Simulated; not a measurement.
**AlH₂Cl₂F: geometry relaxation (part 1 of 2)**

The run: geometry relaxation of AlH₂Cl₂F. Method and program: UKS PBE0-D4/def2-SVP.

The input holds or restrains some coordinates. It belongs to a series of runs on one base structure; here: pulled along the bonds that form and break, towards end A. Figures and captions count atoms from 1; the log counts them from 0 in places.

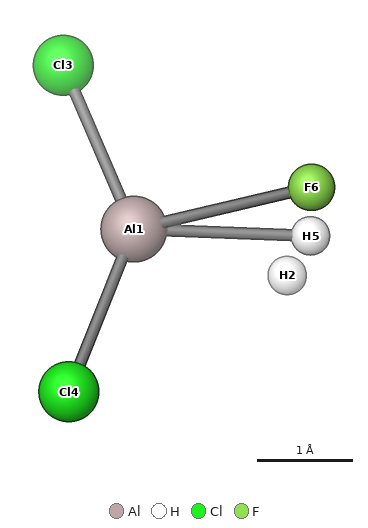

Figure 1. The structure as given in the input (ball-and-stick view, seen at a tilt; atoms are numbered from 1 in the order of the input). Sticks mark near contacts. Bond lengths as drawn: Al–Cl 2.01 Å, Al–F 2.11 Å and Al–H 1.87 Å.

## Input
```yaml
crystal:
  periodic: [false, false, false]
  atoms:
    - { symbol: Al, position_ang: [-0.3927, 0.4772, -0.2195] }
    - { symbol: H, position_ang: [-0.1863, -1.3771, 0.5084] }
    - { symbol: Cl, position_ang: [-0.6348, 0.3544, -2.2095] }
    - { symbol: Cl, position_ang: [-1.0447, 1.6121, 1.3035] }
    - { symbol: H, position_ang: [0.6801, -0.9248, 0.4106] }
    - { symbol: F, position_ang: [1.5784, -0.1419, 0.2065] }
magnetization:
  spin_polarized: true
basis:
  gaussian: { orbitals: def2-SVP }
hamiltonian:
  xc: pbe0
  dispersion: d4
relax:
  f_tol: 0.15
  max_steps: 25
  restrain:
    - { distance: [0, 5], at: 3.08, k: 30.0 }
    - { distance: [4, 1], at: 1.92, k: 30.0 }
    - { distance: [0, 1], at: 1.52, k: 30.0 }
    - { distance: [4, 5], at: 0.88, k: 30.0 }
output:
  orbitals: {}
```

Hardware: 2 threads of Arm Neoverse V1, 24 GiB of memory available, shared host.

Command:
```bash
dft run input.yaml --threads 2 --pin off --max-ram 3072MiB --backend cpu --events-out ev --progress --plain --runs-dir out
```

## Output
```
The last accepted step is kept in [file] (removed where the run ends without a failure and the disk answers)
Engine: dft, aarch64-unknown-linux-gnu
Functional definition: PBE0
  parameter a = 0.25
  parameter kappa = 0.804
  parameter beta = 0.06672455060314922
  exchange = (1 - a)*pbe_x(kappa = kappa, mu = beta*pi^2/3) + a*exact_x
  correlation = pbe_c(beta = beta)
763 factors; integrals over basis functions are off by at most 3.0e-4 eV
mean field evaluation 1: about -34367.0677 eV, gradient 2.2e1 eV
mean field evaluation 2: about -34363.2858 eV, gradient 4.2e1 eV
mean field evaluation 4: about -34368.9220 eV, gradient 9.9e-1 eV
mean field evaluation 8: about -34368.9370 eV, gradient 5.6e-3 eV
mean field -34368.93703249 eV, -1263.0351398419 hartree, gradient 3.6e-5 eV, S^2 0.000000; 0 other end points of the search recorded, 0 dependent functions left out
the calculation of the forces begins
reference -34368.93705894 eV, -1263.0351408136 hartree; 29, 29 occupied and 49, 49 virtual orbitals, 763 factors
relax step   1: F+E_penalty+E_count = -34369.05968229 eV  Δ(F+E_penalty+E_count) = +0.000e0 eV  max|allowed force component| = 3.009e0 eV/Å  E_restraint = 32.43722744 eV  max|allowed force component, restraints' pulls added| = 3.214e1 eV/Å  Δτ_max = 0.0000 Å  (25 SCF iters, accepted)
  distance Al 0 - F 5 = 2.1095 Å
  distance H 4 - H 1 = 0.9822 Å
  distance Al 0 - H 1 = 2.0027 Å
  distance H 4 - F 5 = 1.2089 Å
these checks for a lower state are left out or cut short: starts, cluster_reference, orbital_swaps, neighbouring_geometries, increment
763 factors; integrals over basis functions are off by at most 7.0e-4 eV
mean field evaluation 16: about -34368.7211 eV, gradient 7.3e-3 eV
mean field -34368.72874685 eV, -1263.0274854857 hartree, gradient 4.7e-6 eV, S^2 0.000000; 0 other end points of the search recorded, 0 dependent functions left out
the calculation of the forces begins
reference -34368.72877263 eV, -1263.0274864331 hartree; 29, 29 occupied and 49, 49 virtual orbitals, 763 factors
relax step   2: F+E_penalty+E_count = -34368.84314940 eV  Δ(F+E_penalty+E_count) = +2.165e-1 eV  max|allowed force component| = 2.792e0 eV/Å  E_restraint = 15.50992766 eV  max|allowed force component, restraints' pulls added| = 2.352e1 eV/Å  Δτ_max = 0.1949 Å  (34 SCF iters, accepted)
  distance Al 0 - F 5 = 2.3768 Å
  distance H 4 - H 1 = 1.3125 Å
  distance Al 0 - H 1 = 1.8764 Å
  distance H 4 - F 5 = 1.0882 Å
these checks for a lower state are left out or cut short: starts, cluster_reference, orbital_swaps, neighbouring_geometries, increment
763 factors; integrals over basis functions are off by at most 1.0e-3 eV
mean field -34369.01040992 eV, -1263.0378364127 hartree, gradient 6.5e-5 eV, S^2 0.000000; 0 other end points of the search recorded, 0 dependent functions left out
the calculation of the forces begins
reference -34369.01043501 eV, -1263.0378373345 hartree; 29, 29 occupied and 49, 49 virtual orbitals, 763 factors
relax step   3: F+E_penalty+E_count = -34369.12038506 eV  Δ(F+E_penalty+E_count) = -2.772e-1 eV  max|allowed force component| = 2.244e0 eV/Å  E_restraint = 5.16947241 eV  max|allowed force component, restraints' pulls added| = 1.176e1 eV/Å  Δτ_max = 0.1945 Å  (30 SCF iters, accepted)
  distance Al 0 - F 5 = 2.6370 Å
  distance H 4 - H 1 = 1.6072 Å
  distance Al 0 - H 1 = 1.7302 Å
  distance H 4 - F 5 = 0.9599 Å
these checks for a lower state are left out or cut short: starts, cluster_reference, orbital_swaps, neighbouring_geometries, increment
763 factors; integrals over basis functions are off by at most 7.1e-4 eV
mean field evaluation 32: about -34369.0282 eV, gradient 1.4e-3 eV
mean field -34369.02824738 eV, -1263.0384919270 hartree, gradient 6.9e-6 eV, S^2 0.000000; 0 other end points of the search recorded, 0 dependent functions left out
the calculation of the forces begins
reference -34369.02827260 eV, -1263.0384928540 hartree; 29, 29 occupied and 49, 49 virtual orbitals, 763 factors
relax step   4: F+E_penalty+E_count = -34369.13597966 eV  Δ(F+E_penalty+E_count) = -1.559e-2 eV  max|allowed force component| = 2.114e0 eV/Å  E_restraint = 0.41576373 eV  max|allowed force component, restraints' pulls added| = 6.269e0 eV/Å  Δτ_max = 0.1948 Å  (29 SCF iters, accepted)
  distance Al 0 - F 5 = 2.9250 Å
  distance H 4 - H 1 = 1.8712 Å
  distance Al 0 - H 1 = 1.5558 Å
  distance H 4 - F 5 = 0.8867 Å
these checks for a lower state are left out or cut short: starts, cluster_reference, orbital_swaps, neighbouring_geometries, increment
763 factors; integrals over basis functions are off by at most 7.3e-4 eV
mean field -34369.11625309 eV, -1263.0417260774 hartree, gradient 5.4e-6 eV, S^2 0.000000; 0 other end points of the search recorded, 0 dependent functions left out
the calculation of the forces begins
reference -34369.11627826 eV, -1263.0417270024 hartree; 29, 29 occupied and 49, 49 virtual orbitals, 763 factors
relax step   5: F+E_penalty+E_count = -34369.22154393 eV  Δ(F+E_penalty+E_count) = -8.556e-2 eV  max|allowed force component| = 1.351e0 eV/Å  E_restraint = 0.03768646 eV  max|allowed force component, restraints' pulls added| = 1.504e0 eV/Å  Δτ_max = 0.1948 Å  (29 SCF iters, accepted)
  distance Al 0 - F 5 = 3.0508 Å
  distance H 4 - H 1 = 1.9405 Å
  distance Al 0 - H 1 = 1.5501 Å
  distance H 4 - F 5 = 0.8981 Å
these checks for a lower state are left out or cut short: starts, cluster_reference, orbital_swaps, neighbouring_geometries, increment
763 factors; integrals over basis functions are off by at most 7.5e-4 eV
mean field -34369.17848262 eV, -1263.0440129702 hartree, gradient 1.0e-5 eV, S^2 0.000000; 0 other end points of the search recorded, 0 dependent functions left out
the calculation of the forces begins
reference -34369.17850772 eV, -1263.0440138929 hartree; 29, 29 occupied and 49, 49 virtual orbitals, 763 factors
relax step   6: F+E_penalty+E_count = -34369.28210126 eV  Δ(F+E_penalty+E_count) = -6.056e-2 eV  max|allowed force component| = 8.068e-1 eV/Å  E_restraint = 0.08167874 eV  max|allowed force component, restraints' pulls added| = 2.148e0 eV/Å  Δτ_max = 0.1887 Å  (29 SCF iters, accepted)
  distance Al 0 - F 5 = 3.0737 Å
  distance H 4 - H 1 = 1.9498 Å
  distance Al 0 - H 1 = 1.5451 Å
  distance H 4 - F 5 = 0.9423 Å
these checks for a lower state are left out or cut short: starts, cluster_reference, orbital_swaps, neighbouring_geometries, increment
763 factors; integrals over basis functions are off by at most 7.9e-4 eV
mean field -34369.22265317 eV, -1263.0456362082 hartree, gradient 1.8e-5 eV, S^2 0.000000; 0 other end points of the search recorded, 0 dependent functions left out
the calculation of the forces begins
reference -34369.22267843 eV, -1263.0456371365 hartree; 29, 29 occupied and 49, 49 virtual orbitals, 763 factors
relax step   7: F+E_penalty+E_count = -34369.32396520 eV  Δ(F+E_penalty+E_count) = -4.186e-2 eV  max|allowed force component| = 6.978e-1 eV/Å  E_restraint = 0.02618847 eV  max|allowed force component, restraints' pulls added| = 4.556e-1 eV/Å  Δτ_max = 0.2000 Å  (27 SCF iters, accepted)
  distance Al 0 - F 5 = 3.0702 Å
  distance H 4 - H 1 = 1.9304 Å
  distance Al 0 - H 1 = 1.5406 Å
  distance H 4 - F 5 = 0.9135 Å
these checks for a lower state are left out or cut short: starts, cluster_reference, orbital_swaps, neighbouring_geometries, increment
763 factors; integrals over basis functions are off by at most 7.5e-4 eV
mean field -34369.23530041 eV, -1263.0461009856 hartree, gradient 7.3e-5 eV, S^2 0.000000; 0 other end points of the search recorded, 0 dependent functions left out
the calculation of the forces begins
reference -34369.23532540 eV, -1263.0461019041 hartree; 29, 29 occupied and 49, 49 virtual orbitals, 763 factors
relax step   8: F+E_penalty+E_count = -34369.33784445 eV  Δ(F+E_penalty+E_count) = -1.388e-2 eV  max|allowed force component| = 5.289e-1 eV/Å  E_restraint = 0.02464531 eV  max|allowed force component, restraints' pulls added| = 2.779e-1 eV/Å  Δτ_max = 0.2000 Å  (30 SCF iters, accepted)
  distance Al 0 - F 5 = 3.0698 Å
  distance H 4 - H 1 = 1.9220 Å
  distance Al 0 - H 1 = 1.5367 Å
  distance H 4 - F 5 = 0.9155 Å
these checks for a lower state are left out or cut short: starts, cluster_reference, orbital_swaps, neighbouring_geometries, increment
763 factors; integrals over basis functions are off by at most 7.4e-4 eV
mean field evaluation 64: about -34369.2542 eV, gradient 2.6e-1 eV
mean field -34369.25482482 eV, -1263.0468184945 hartree, gradient 1.9e-5 eV, S^2 0.000000; 0 other end points of the search recorded, 0 dependent functions left out
the calculation of the forces begins
reference -34369.25484997 eV, -1263.0468194187 hartree; 29, 29 occupied and 49, 49 virtual orbitals, 763 factors
relax step   9: F+E_penalty+E_count = -34369.35735282 eV  Δ(F+E_penalty+E_count) = -1.951e-2 eV  max|allowed force component| = 7.387e-1 eV/Å  E_restraint = 0.02207810 eV  max|allowed force component, restraints' pulls added| = 3.825e-2 eV/Å  Δτ_max = 0.1443 Å  (29 SCF iters, accepted)
```

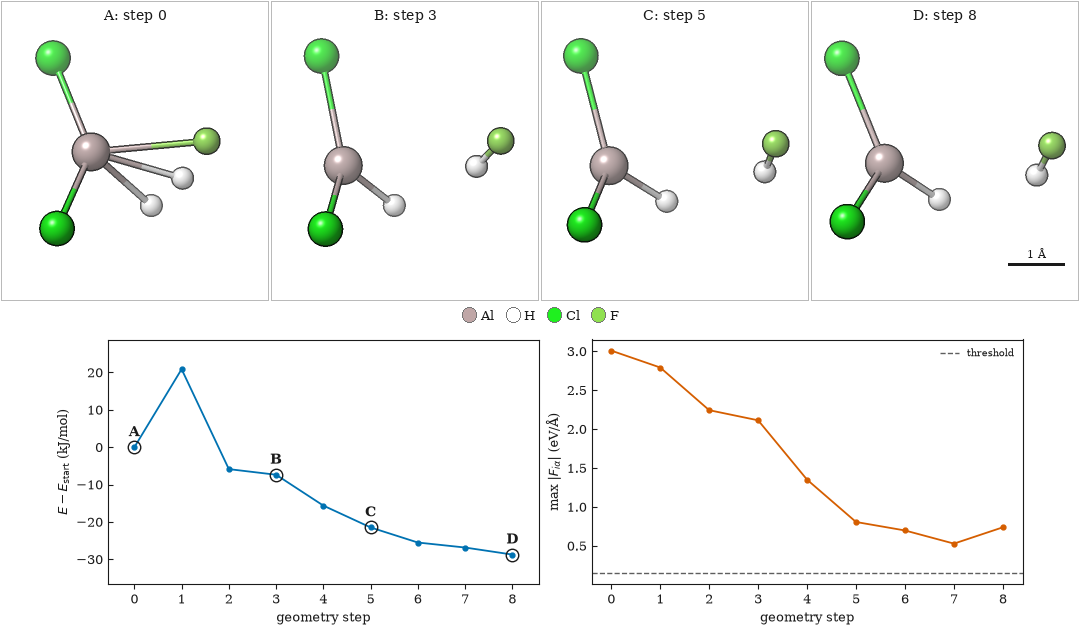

Figure 2. Frames of the restrained relaxation (ball-and-stick view, seen at a tilt) above the curves, on which the letters mark them (the first geometry is step 0 here and step 1 in the log).

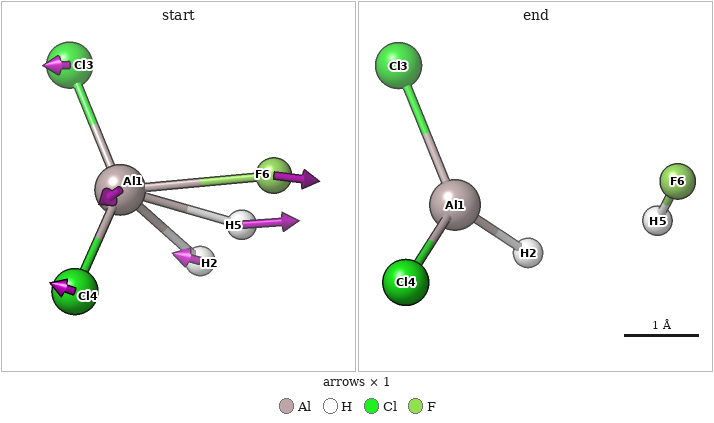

Figure 3. Before (left) and after (right) the restrained relaxation, at one scale (ball-and-stick view, seen at a tilt). The pink arrows give the displacements, at true length. H5 moves most after the best rigid fit: 0.81 Å. By element the largest moves are H 0.81 Å, F 0.65 Å, Al 0.47 Å, Cl 0.41 Å. Distances before and after: Al1–F6 2.110 → 3.070 Å, Al1–H5 1.874 → 2.788 Å, Al1–H2 2.003 → 1.538 Å, H5–F6 1.209 → 0.912 Å. New bonds form: Al1–H2 (2.00 → 1.54 Å), H5–F6 (1.21 → 0.91 Å). Among the angles that change: Cl3–Al1–Cl4 138.3° → 119.6°, H2–Al1–Cl4 106.3° → 120.0°, H2–Al1–Cl3 108.4° → 120.3°. After 8 geometry steps the energy has fallen by 28.7 kJ/mol. The largest force component goes from 3 to 0.74 eV/Å. (Atoms are counted from 1 in the order of the input.)

Time and hardware: the PBE0-D4/def2-SVP relaxation behind this (6 atoms in its input) needed 24 s (wall time) on 2 threads of Arm Neoverse V1. The machine was shared, so the time is rough. The program was a development build.
